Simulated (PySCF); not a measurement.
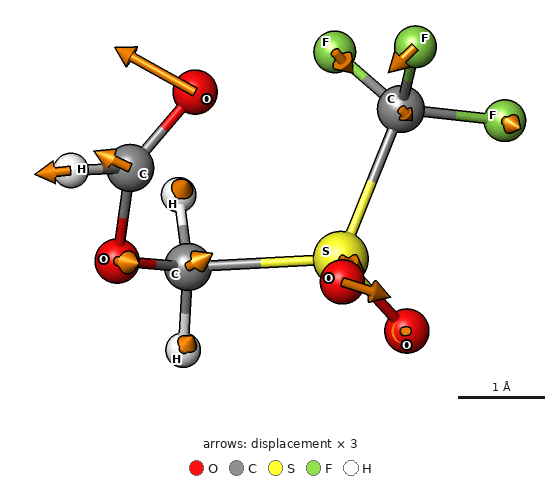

A relaxation of C₃H₃F₃O₄S. The starting structure is drawn; orange arrows show the displacements, magnified 3 times. The two geometries are superimposed by the best rigid fit.

The picture is a ball-and-stick view, seen from a free direction.

The start comes from GFN2-xTB. Its atoms were then displaced at random by about 0.01 Å.

Level of theory: PBE0-D3(BJ)/def2-SVP geometry optimisation, gas phase in PySCF. 

Question: Which element moves most?

Answer: Oxygen: up to 0.37 Å, against 0.16 Å for carbon.

Question: What did the optimiser do to the structure, and how much energy did it gain?

Answer: The atom that moves furthest after the best rigid fit is an O atom (0.37 Å). By element the largest moves are O 0.37 Å, C 0.16 Å, F 0.15 Å, H 0.15 Å, S 0.13 Å. Among the contacts that change: C–O 1.342 → 1.391 Å, C–S 1.876 → 1.834 Å, C–F 1.343 → 1.318 Å, O–S 1.431 → 1.455 Å. Among the angles between lasting bonds that change: O–S–O 118.5° → 123.9°, O–C–H 112.6° → 108.1°, S–C–F 114.7° → 110.7°. The energy falls by 0.313 eV in 25 geometry steps.

The PBE0-D3(BJ)/def2-SVP geometry optimisation behind this (14 atoms in its input) took 3.4 min on one thread of AMD EPYC 9R45, with a peak memory of 0.75 GiB. The host was shared, so the time is rough.
